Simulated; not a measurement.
System: Ti$_{2}$SiN$_{4}$.

The calculation's input:

```
crystal:
  lattice:
    - [4.6504966026, -2.5177423358, -0.1500631841]
    - [4.6504966026, 2.5177423358, -0.1500631841]
    - [-0.215264626, 0.0, 2.9795331129]
  atoms:
    - { symbol: Ti, position: [0.310776279, 0.310776279, 0.2825592438] }
    - { symbol: Ti, position: [0.689223721, 0.689223721, 0.7174407562] }
    - { symbol: Si, position: [0.0, 0.0, 0.0] }
    - { symbol: "N", position: [0.1076475124, 0.6307085512, 0.7884592949] }
    - { symbol: "N", position: [0.3692914488, 0.8923524876, 0.2115407051] }
    - { symbol: "N", position: [0.8923524876, 0.3692914488, 0.2115407051] }
    - { symbol: "N", position: [0.6307085512, 0.1076475124, 0.7884592949] }
kpoints:
  mp_grid: { grid: [6, 6, 8] }
hamiltonian:
  xc: r2scan
  dispersion: rvv10
scf:
  occupations: { method: fermi_dirac, width: 0.03 }
relax:
  f_tol: 0.01
  cell: {}
  max_steps: 120
output:
  write_density: true
  write_potential: true
  elf: true
  volumetric_format: npy
```

Launched as:

```sh
dft run input.yaml --threads 4 --pin off --max-ram 4608MiB --backend cpu --events-out ev --progress --plain --runs-dir out
```

Below, planes, directions and counts refer to the conventional cell (a = 9.27 Å, b = 5.05 Å, c = 3.02 Å, α = 90.00°, β = 96.34°, γ = 90.00°).

The fields are those of the run's last geometry, not of the input's.

Space group C2/m; a cell that goes back to a database of computed crystals (as listed there, or changed since), not necessarily the ambient phase; started from the K2PdF4-12 prototype, which need not be the ambient phase; computed without spin polarisation.

Method: DFT, r2SCAN+rVV10, plane waves, PAW.

> What can the converged valence pseudo-density and electron localisation function tell about the bonding?

Si–N (1.77 Å): ρ is about 1 e/Å³ halfway; the ELF peaks at about 0.90 between the atoms (a polar covalent bond).

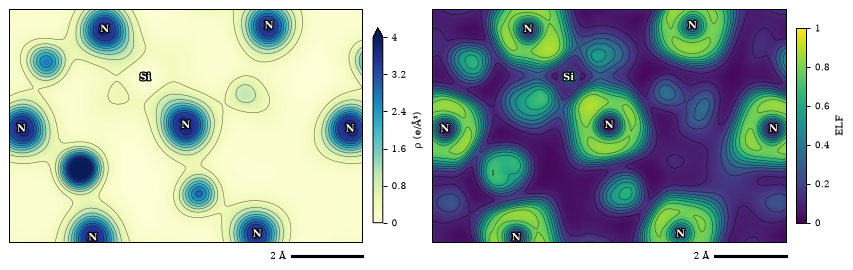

Computed valence pseudo-density and electron localisation function on the (011) plane of the conventional cell, in this order. Atoms just off the plane (Ti, 0.5 Å away) can leave unmarked features too.

In a PAW calculation such maps are meaningful between the atoms, not at the nuclei.

Time and hardware: the r2SCAN+rVV10 relaxation behind this (7 atoms in its input) took 2.1 min of wall time on 4 threads of AMD EPYC (Zen 3), with a peak memory of 0.83 GiB. The host was shared with other jobs. The program was a development build.
